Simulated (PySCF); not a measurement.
# C₃H₃NOS: runs on many settings

Which settings matter for C₃H₃NOS (`Oc1cnsc1`)?

The runs use PySCF 2.14.0, with density-fitted response routines of our own; the level of theory stands in each step. All values are computed, except where a source is named. Atoms count from 0, in the outputs and in this text.

## 1. Starting geometry

9 atoms, charge 0, multiplicity 1; geometry from: GFN2-xTB.

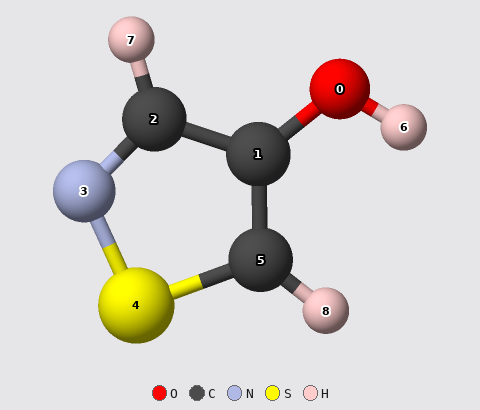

As it starts; oxygen red, carbon dark grey, nitrogen light blue, sulfur yellow, hydrogen pink, atoms numbered; sticks join atoms by distance.

## 2. Nuclear shieldings: B3LYP/IGLO-III

Job settings and geometry (Å):

```
{"job": {"kind": "nmr", "xc": "B3LYP", "basis": "IGLO-III", "pop": true}, "charge": 0, "multiplicity": 1}
O      1.657717     0.705187    -0.062625
C      0.405300     0.194815    -0.017451
C     -0.753425     1.011989     0.013664
N     -1.889997     0.376504     0.056884
S     -1.669623    -1.236722     0.064676
C      0.040757    -1.125298     0.006442
H      2.306261    -0.007581    -0.082044
H     -0.743178     2.086508     0.002095
H      0.659750    -1.999407    -0.006821
```

Method: GIAO B3LYP/IGLO-III NMR shielding, non-relativistic, gas phase.

Started as:

```sh
$ OMP_NUM_THREADS=1 python probes_run.py task.json out
```

The driver reads the jobs from task.json and runs them one after another.

The program printed:

```text
coarse grid: 8896 points
cycle   1  E = -644.3117032270  dE =  1.198e+00  |g| = 6.778e-01  |ddm| = 2.489e+00
cycle   2  E = -644.1622622734  dE =  1.494e-01  |g| = 1.102e+00  |ddm| = 9.784e-01
cycle   3  E = -644.3831419384  dE = -2.209e-01  |g| = 1.897e-01  |ddm| = 7.431e-01
cycle   4  E = -644.3897105526  dE = -6.569e-03  |g| = 9.756e-02  |ddm| = 1.809e-01
cycle   5  E = -644.3919070125  dE = -2.196e-03  |g| = 2.263e-02  |ddm| = 6.881e-02
cycle   6  E = -644.3920023229  dE = -9.531e-05  |g| = 1.130e-02  |ddm| = 2.318e-02
cycle   7  E = -644.3920278861  dE = -2.556e-05  |g| = 2.788e-03  |ddm| = 6.971e-03
cycle   8  E = -644.3920294993  dE = -1.613e-06  |g| = 9.011e-04  |ddm| = 1.999e-03
final grid: 83688 points
cycle   9  E = -644.3949527625  dE = -6.181e-05  |g| = 5.330e-03  |ddm| = 4.480e-02
cycle  10  E = -644.3949414405  dE =  1.132e-05  |g| = 8.228e-03  |ddm| = 9.134e-03
cycle  11  E = -644.3949581368  dE = -1.670e-05  |g| = 1.335e-03  |ddm| = 7.156e-03
cycle  12  E = -644.3949586002  dE = -4.633e-07  |g| = 5.586e-04  |ddm| = 1.689e-03
cycle  13  E = -644.3949586710  dE = -7.080e-08  |g| = 1.617e-04  |ddm| = 3.777e-04
cycle  14  E = -644.3949586762  dE = -5.212e-09  |g| = 6.042e-05  |ddm| = 1.519e-04
cycle  15  E = -644.3949586767  dE = -5.596e-10  |g| = 2.986e-05  |ddm| = 4.500e-05
converged SCF energy = -644.3949586767

GIAO shielding tensors (ppm)
atom      isotropic    diamagn.    paramagn.     s11        s22        s33       span
  0 O      234.086     385.012    -150.926    165.590    264.126    272.542    106.952
  1 C       17.896     252.756    -234.860    -50.293     20.842     83.140    133.433
  2 C       27.919     252.338    -224.419    -48.014     17.249    114.522    162.536
  3 N      -85.233     330.094    -415.328   -339.584   -153.982    237.865    577.449
  4 S      108.291    1061.977    -953.685   -116.448    198.011    243.311    359.758
  5 C       48.790     257.965    -209.174    -31.705     43.243    134.833    166.538
  6 H       27.485      30.920      -3.434     19.032     26.731     36.693     17.661
  7 H       23.802      30.665      -6.863     21.311     24.044     26.052      4.741
  8 H       24.600      32.715      -8.115     22.670     23.715     27.413      4.743
```

Wall time 40 s (1 thread of Arm Neoverse V1, shared host); peak memory 0.85 GiB.

The references, computed at this level on geometries of the same kind, shield at (ppm): ¹H TMS 32.00, ¹³C TMS 181.7, ¹⁵N NH3 259.1, ¹⁷O H2O 326.2. Their shielding less the atom's gives the shift. The references are single molecules in the gas phase, so shifts against H2O, NH3, PH3, H3PO4 or CFCl3 are not on the usual liquid scales and can be off by tens of ppm.

```csv
atoms,environment,σ (ppm),δ (ppm)
C1,aromatic carbon bearing oxygen,17.9,163.8
C2,aromatic CH next to a ring nitrogen,27.9,153.8
C5,aromatic CH next to the ring sulfur,48.8,132.9
H7,hydrogen on an aromatic CH next to a ring nitrogen,23.80,8.20
H8,hydrogen on an aromatic CH next to the ring sulfur,24.60,7.40
H6,hydrogen on a phenol-type oxygen,27.49,4.51
O0,phenol-type oxygen,234.1,92.1
N3,pyridine-type nitrogen of an azole,-85.2,344.3
S4,aromatic ring sulfur,108,–
```

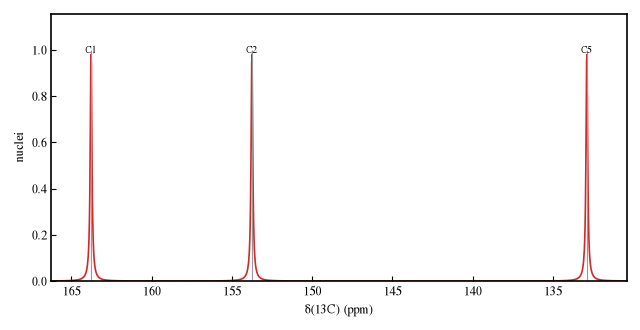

¹³C lines at the computed shifts, without couplings. Lines are broadened to a width of 0.12 ppm (Lorentzian).

The run also stored atomic charges by several schemes (e):

```csv
atoms,Mulliken,IAO,Hirshfeld,ESP fit
O0,-0.40,-0.49,-0.19,-0.57
C1,0.17,0.16,0.05,0.31
C2,0.11,-0.06,-0.01,0.13
N3,-0.55,-0.47,-0.21,-0.43
S4,0.52,0.55,0.18,0.24
C5,-0.27,-0.42,-0.12,-0.46
```

Hirshfeld charges:

```csv
atom,value (e)
O0,-0.19
C1,0.05
C2,-0.01
N3,-0.21
S4,0.18
C5,-0.12
H6,0.18
H7,0.06
H8,0.05
```

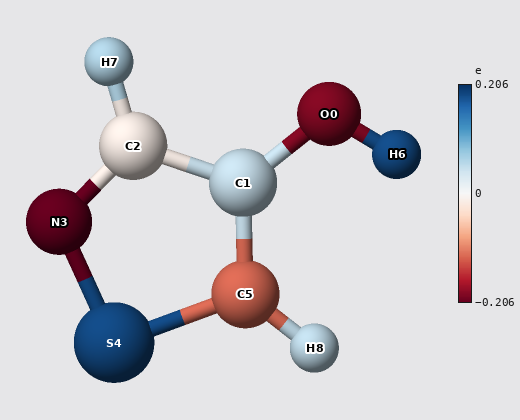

Hirshfeld charges, as colours on the atoms.

Mayer bond orders: O0–C1 1.08, C1–C2 1.28, C2–N3 1.60, N3–S4 1.16, S4–C5 1.26, C5–C1 1.55.

Ring of atoms C1, C2, N3, S4, C5: NICS(0) -12.8, NICS(1) -9.6, NICS(1)zz -27.3 ppm (means of both faces).

The fields below are evaluated on a grid from the run's orbitals.

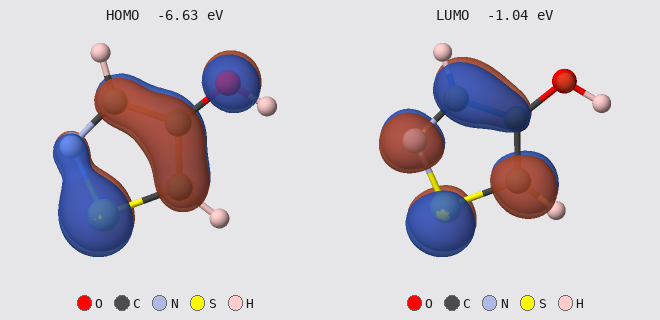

B3LYP/IGLO-III orbitals near the gap, drawn at the value that encloses 70 % of each; the two colours are the two signs.

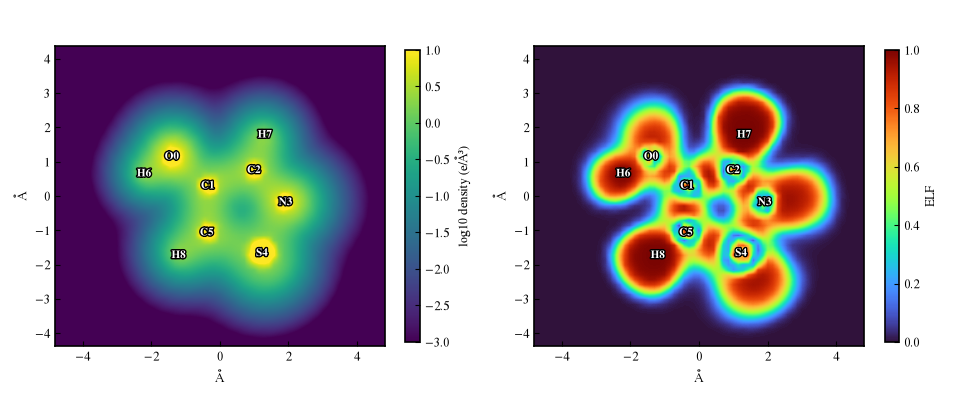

Density (left) and ELF (right) in a plane through or near 9 of the atoms.

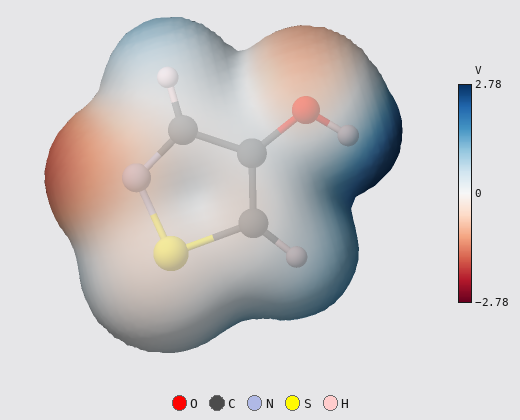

The potential that a unit positive charge feels on the 0.002 e/bohr³ surface, from -1.52 V near N3 to 2.78 V near H6.

## 3. Nuclear shieldings: PBE0/6-31G

Same as in step 2 but for these lines:

```diff
@@ -1,2 +1,2 @@
-{"job": {"kind": "nmr", "xc": "B3LYP", "basis": "IGLO-III", "pop": true}, "charge": 0, "multiplicity": 1}
+{"job": {"kind": "nmr", "xc": "PBE0", "basis": "6-31G", "pop": false, "scf": {"guess": "atom", "level_shift": 0.2}}, "charge": 0, "multiplicity": 1}
 O      1.657717     0.705187    -0.062625
```

Level: GIAO PBE0/6-31G NMR shielding, non-relativistic, gas phase.

The program printed:

```text
final grid: 83688 points
cycle   1  E = -643.5481021556  dE =  2.145e+00  |g| = 7.459e-01  |ddm| = 3.610e+00
cycle   2  E = -643.5709222532  dE = -2.282e-02  |g| = 7.372e-01  |ddm| = 1.677e+00
cycle   3  E = -643.6804208920  dE = -1.095e-01  |g| = 1.202e-01  |ddm| = 6.157e-01
cycle   4  E = -643.6840832690  dE = -3.662e-03  |g| = 3.819e-02  |ddm| = 1.853e-01
cycle   5  E = -643.6844718156  dE = -3.885e-04  |g| = 5.303e-03  |ddm| = 6.335e-02
cycle   6  E = -643.6844829422  dE = -1.113e-05  |g| = 2.951e-03  |ddm| = 1.317e-02
cycle   7  E = -643.6844857972  dE = -2.855e-06  |g| = 1.061e-03  |ddm| = 5.174e-03
cycle   8  E = -643.6844862893  dE = -4.920e-07  |g| = 3.909e-04  |ddm| = 2.243e-03
cycle   9  E = -643.6844863898  dE = -1.006e-07  |g| = 1.795e-04  |ddm| = 1.029e-03
cycle  10  E = -643.6844864124  dE = -2.263e-08  |g| = 6.620e-05  |ddm| = 4.515e-04
cycle  11  E = -643.6844864173  dE = -4.854e-09  |g| = 2.819e-05  |ddm| = 2.090e-04
cycle  12  E = -643.6844864183  dE = -9.824e-10  |g| = 1.241e-05  |ddm| = 9.873e-05
level shift removed, Fock matrix diagonalised once more
converged SCF energy = -643.6844864183

GIAO shielding tensors (ppm)
atom      isotropic    diamagn.    paramagn.     s11        s22        s33       span
  0 O      244.874     391.172    -146.297    180.843    261.606    292.174    111.331
  1 C       55.702     249.696    -193.994     -4.401     59.545    111.961    116.362
  2 C       59.369     254.704    -195.335    -11.625     51.969    137.763    149.388
  3 N      -75.925     331.618    -407.543   -363.025   -105.197    240.449    603.474
  4 S      245.358    1056.625    -811.267     50.012    305.955    380.108    330.096
  5 C       74.010     269.156    -195.146      1.875     63.421    156.734    154.859
  6 H       28.777      30.695      -1.918     20.920     27.335     38.077     17.158
  7 H       24.584      28.766      -4.182     21.988     25.668     26.095      4.107
  8 H       25.858      32.265      -6.407     24.459     25.052     28.062      3.603
```

Run time: 4.1 s. Hardware: 1 thread of Arm Neoverse V1, shared host; peak memory 0.46 GiB.

In short: δ C1 146.0, C2 142.4, C5 127.7, O0 76.2, H7 8.49, H8 7.21 ppm.

## 4. Indirect couplings: LDA/cc-pVTZ

Same as in step 3 but for these lines:

```diff
@@ -1,2 +1,2 @@
-{"job": {"kind": "nmr", "xc": "PBE0", "basis": "6-31G", "pop": false, "scf": {"guess": "atom", "level_shift": 0.2}}, "charge": 0, "multiplicity": 1}
+{"job": {"kind": "j", "xc": "LDA", "basis": "cc-pVTZ"}, "charge": 0, "multiplicity": 1}
 O      1.657717     0.705187    -0.062625
```

Level: LDA/cc-pVTZ indirect spin-spin coupling, non-relativistic, gas phase.

The program printed:

```text
coarse grid: 8896 points
cycle   1  E = -640.9150879853  dE =  1.088e+00  |g| = 7.441e-01  |ddm| = 6.767e+00
cycle   2  E = -640.5067901515  dE =  4.083e-01  |g| = 1.565e+00  |ddm| = 3.448e+00
cycle   3  E = -640.9888851365  dE = -4.821e-01  |g| = 3.416e-01  |ddm| = 2.669e+00
cycle   4  E = -641.0164867178  dE = -2.760e-02  |g| = 1.488e-01  |ddm| = 6.863e-01
cycle   5  E = -641.0210540542  dE = -4.567e-03  |g| = 6.755e-02  |ddm| = 2.711e-01
cycle   6  E = -641.0220016761  dE = -9.476e-04  |g| = 2.990e-02  |ddm| = 1.218e-01
cycle   7  E = -641.0221773337  dE = -1.757e-04  |g| = 8.889e-03  |ddm| = 4.303e-02
cycle   8  E = -641.0221952481  dE = -1.791e-05  |g| = 3.012e-03  |ddm| = 1.433e-02
cycle   9  E = -641.0221973205  dE = -2.072e-06  |g| = 9.470e-04  |ddm| = 5.118e-03
final grid: 83688 points
cycle  10  E = -641.0093728767  dE = -6.551e-05  |g| = 5.373e-03  |ddm| = 9.196e-02
cycle  11  E = -641.0093620501  dE =  1.083e-05  |g| = 9.542e-03  |ddm| = 1.994e-02
cycle  12  E = -641.0093774823  dE = -1.543e-05  |g| = 1.796e-03  |ddm| = 1.322e-02
cycle  13  E = -641.0093780754  dE = -5.931e-07  |g| = 7.474e-04  |ddm| = 3.022e-03
cycle  14  E = -641.0093781774  dE = -1.019e-07  |g| = 3.698e-04  |ddm| = 1.368e-03
cycle  15  E = -641.0093782108  dE = -3.347e-08  |g| = 5.187e-05  |ddm| = 5.214e-04
cycle  16  E = -641.0093782115  dE = -6.434e-10  |g| = 3.052e-05  |ddm| = 1.253e-04
converged SCF energy = -641.0093782115

Indirect spin-spin couplings (Hz)
  i      j    bonds     total        FC       PSO       DSO        SD
  0 O    1 C    1     28.493    26.046     2.752    -0.135    -0.169
  0 O    2 C    2    -12.593   -12.899     0.504     0.003    -0.201
  0 O    3 N    3     -1.263    -1.077    -0.087    -0.022    -0.077
  0 O    4 S    3      0.377    -0.326     0.855     0.015    -0.166
  0 O    5 C    2      5.063     4.603     1.257     0.025    -0.822
  0 O    6 H    1    -52.268   -40.278   -11.130    -0.350    -0.510
  0 O    7 H    3      0.494     0.447     0.001     0.013     0.034
  0 O    8 H    3     -0.632    -1.066     0.196     0.100     0.138
  1 C    2 C    1     59.336    63.426    -4.887     0.345     0.451
  1 C    3 N    2      4.688     4.404     0.149    -0.006     0.142
  1 C    4 S    2      6.391     4.903     0.712     0.003     0.772
  1 C    5 C    1     88.416    93.226    -6.338     0.335     1.194
  1 C    6 H    2     -0.684    -0.016    -0.194    -0.494     0.020
  1 C    7 H    2      8.084     8.751    -0.485    -0.197     0.015
  1 C    8 H    2      3.024     4.021    -0.676    -0.293    -0.028
  2 C    3 N    1      1.413    -3.805     5.811    -0.105    -0.488
  2 C    4 S    2     -2.459    -2.368    -1.018    -0.012     0.939
  2 C    5 C    2     13.354    14.063    -0.501     0.031    -0.239
  2 C    6 H    3      6.661     6.762     0.535    -0.679     0.043
  2 C    7 H    1    134.912   133.141     0.228     1.098     0.445
  2 C    8 H    3      5.072     5.459     0.222    -0.546    -0.063
  3 N    4 S    1     25.624    21.159     4.799    -0.018    -0.317
  3 N    5 C    2      0.701    -0.851     2.082     0.007    -0.537
  3 N    6 H    4      0.312     0.186    -0.103     0.205     0.024
  3 N    7 H    2    -14.941   -15.869     0.818     0.132    -0.022
  3 N    8 H    3      1.598     1.103     0.279     0.259    -0.043
  4 S    5 C    1    -22.383   -17.038    -5.714     0.048     0.321
  4 S    7 H    3      6.583     6.484     0.064    -0.177     0.213
  4 S    8 H    2      7.039     7.979    -0.859    -0.082     0.001
  5 C    6 H    3      2.414     2.915    -0.526     0.144    -0.119
  5 C    7 H    3      2.393     2.756     0.260    -0.548    -0.075
  5 C    8 H    1    132.096   129.970     0.539     1.069     0.518
  6 H    7 H    4     -0.830    -0.504     2.304    -2.616    -0.014
  6 H    8 H    4      0.478    -0.028    -1.130     1.441     0.194
```

It took 24 s on 1 thread of Arm Neoverse V1, shared host; peak memory 0.69 GiB.

This basis has no tight s functions, so the Fermi-contact terms are rough.

A choice of the couplings up to four bonds, sorted by the number of bonds; isotopes 13C, 1H, 15N, 17O, 33S:

```csv
pair,bonds,J (Hz),Fermi contact (Hz),dihedral (°)
C2–H7,1,134.9,133.1,–
C5–H8,1,132.1,130.0,–
C1–C5,1,88.4,93.2,–
C1–C2,1,59.3,63.4,–
O0–H6,1,-52.3,-40.3,–
O0–C1,1,28.5,26.0,–
N3–S4,1,25.6,21.2,–
S4–C5,1,-22.4,-17.0,–
C2–N3,1,1.4,-3.8,–
N3–H7,2,-14.9,-15.9,–
C2–C5,2,13.4,14.1,–
O0–C2,2,-12.6,-12.9,–
C1–H7,2,8.1,8.8,–
S4–H8,2,7.0,8.0,–
C1–S4,2,6.4,4.9,–
O0–C5,2,5.1,4.6,–
C1–N3,2,4.7,4.4,–
C1–H8,2,3.0,4.0,–
C2–H6,3,6.7,6.8,-180
S4–H7,3,6.6,6.5,180
C2–H8,3,5.1,5.5,180
C5–H6,3,2.4,2.9,0
C5–H7,3,2.4,2.8,-180
N3–H8,3,1.6,1.1,-180
O0–N3,3,-1.3,-1.1,-180
```

Quadrupole couplings from the field gradients of the same density:

```csv
atom,isotope,eQq/h (MHz),η
S4,33S,-31.1,0.54
O0,17O,-9.733,0.86
N3,14N,-4.235,0.27
```

Shifts (B3LYP/IGLO-III, unscaled) and these couplings together give the proton spectrum at 500 MHz below.

¹H NMR δ 8.20 (s, 1H), 7.40 (s, 1H), 4.51 (br s, 1H).

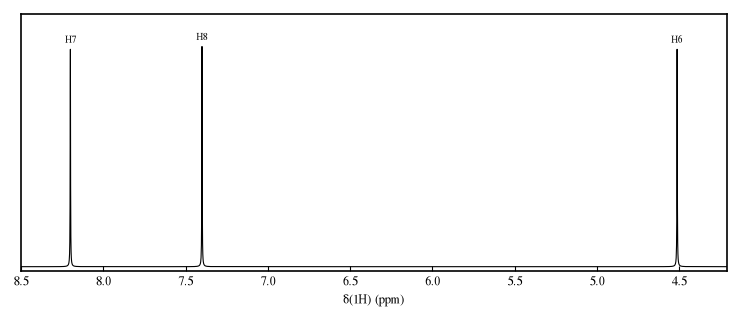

Simulated proton spectrum at 500 MHz, by exact diagonalisation of each spin system; lines 1.2 Hz wide, exchangeable protons uncoupled.

## 5. Shielding tensors: HCTH407/def2-TZVP

Same as in step 4 but for these lines:

```diff
@@ -1,2 +1,2 @@
-{"job": {"kind": "j", "xc": "LDA", "basis": "cc-pVTZ"}, "charge": 0, "multiplicity": 1}
+{"job": {"kind": "nmr", "xc": "HCTH407", "basis": "def2-TZVP", "pop": true, "scf": {"guess": "sap"}}, "charge": 0, "multiplicity": 1}
 O      1.657717     0.705187    -0.062625
```

With the program's defaults for keys left out, this is: GIAO HCTH407/def2-TZVP NMR shielding, non-relativistic, gas phase.

The program printed:

```text
final grid: 83688 points
cycle   1  E = -616.4035098310  dE =  2.508e+01  |g| = 9.359e+00  |ddm| = 1.373e+02
cycle   2  E = -593.0109627519  dE =  2.339e+01  |g| = 1.295e+01  |ddm| = 1.374e+02
cycle   3  E = -632.6705912960  dE = -3.966e+01  |g| = 6.183e+00  |ddm| = 9.079e+00
cycle   4  E = -635.1464199245  dE = -2.476e+00  |g| = 4.791e+00  |ddm| = 1.050e+01
cycle   5  E = -638.3053066198  dE = -3.159e+00  |g| = 4.601e+00  |ddm| = 1.006e+01
cycle   6  E = -643.8366011645  dE = -5.531e+00  |g| = 1.479e+00  |ddm| = 6.142e+00
cycle   7  E = -643.8675402170  dE = -3.094e-02  |g| = 1.588e+00  |ddm| = 2.142e+00
cycle   8  E = -644.3169816549  dE = -4.494e-01  |g| = 5.114e-01  |ddm| = 1.445e+00
cycle   9  E = -644.3574153915  dE = -4.043e-02  |g| = 3.028e-01  |ddm| = 5.898e-01
cycle  10  E = -644.3789306426  dE = -2.152e-02  |g| = 7.940e-02  |ddm| = 2.515e-01
cycle  11  E = -644.3804843289  dE = -1.554e-03  |g| = 1.731e-02  |ddm| = 8.673e-02
cycle  12  E = -644.3805595069  dE = -7.518e-05  |g| = 5.105e-03  |ddm| = 1.814e-02
cycle  13  E = -644.3805633453  dE = -3.838e-06  |g| = 3.578e-03  |ddm| = 6.734e-03
cycle  14  E = -644.3805663430  dE = -2.998e-06  |g| = 1.046e-03  |ddm| = 3.579e-03
cycle  15  E = -644.3805666271  dE = -2.841e-07  |g| = 3.504e-04  |ddm| = 1.338e-03
cycle  16  E = -644.3805666584  dE = -3.126e-08  |g| = 5.989e-05  |ddm| = 3.591e-04
cycle  17  E = -644.3805666592  dE = -8.232e-10  |g| = 2.321e-05  |ddm| = 8.515e-05
converged SCF energy = -644.3805666592

GIAO shielding tensors (ppm)
atom      isotropic    diamagn.    paramagn.     s11        s22        s33       span
  0 O      232.418     387.638    -155.220    160.082    263.677    273.494    113.412
  1 C       30.707     248.466    -217.760    -26.262     30.585     87.797    114.059
  2 C       42.984     255.930    -212.946    -26.084     32.959    122.079    148.164
  3 N      -51.557     323.588    -375.144   -286.269   -109.686    241.285    527.554
  4 S      118.884    1057.614    -938.730    -86.063    196.946    245.767    331.830
  5 C       65.052     259.226    -194.174     -6.627     61.376    140.407    147.034
  6 H       27.411      30.250      -2.840     19.443     26.679     36.110     16.667
  7 H       23.839      30.885      -7.046     21.645     24.098     25.774      4.130
  8 H       24.740      32.120      -7.380     22.982     23.867     27.371      4.390
```

It took 40 s on 1 thread of Arm Neoverse V1, shared host; peak memory 0.64 GiB.

In short: δ C1 155.2, C2 142.9, C5 120.8, O0 102.0, H7 8.12, H8 7.22 ppm.

[end of part 1 of 2]
